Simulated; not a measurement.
# Bands of Sb along high-symmetry lines

A single layer of Sb with a hexagonal cell, 1.6 Å from its lowest to its highest nuclei, a = 4.081 Å in the plane. The bands below were calculated with the PBE functional (a plane-wave cutoff of 420 eV and 6 × 6 × 1 k-points). Dots are the computed points. Zero is the top of the valence band.

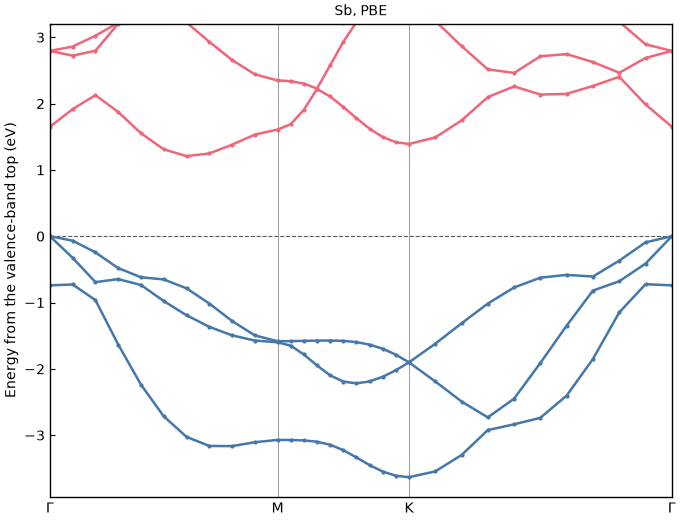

**Where on the path does the valence band peak?** At Γ.

**Where does the lowest empty state lie?** Between M and Γ (about 40 % of the way from M).

**Is the gap on this path direct, and how large is it?** Indirect, 1.21 eV; the smallest vertical gap is 1.65 eV.

PBE as a rule gives too small a gap, so the measured one is probably larger. Spin–orbit coupling is left out.

Measured cost: 1.5 s on 8 threads of Arm Neoverse V1, shared host (SCF and bands, PBE, Sb, 2 atoms, k-mesh 6×6×1, cutoff 420 eV).
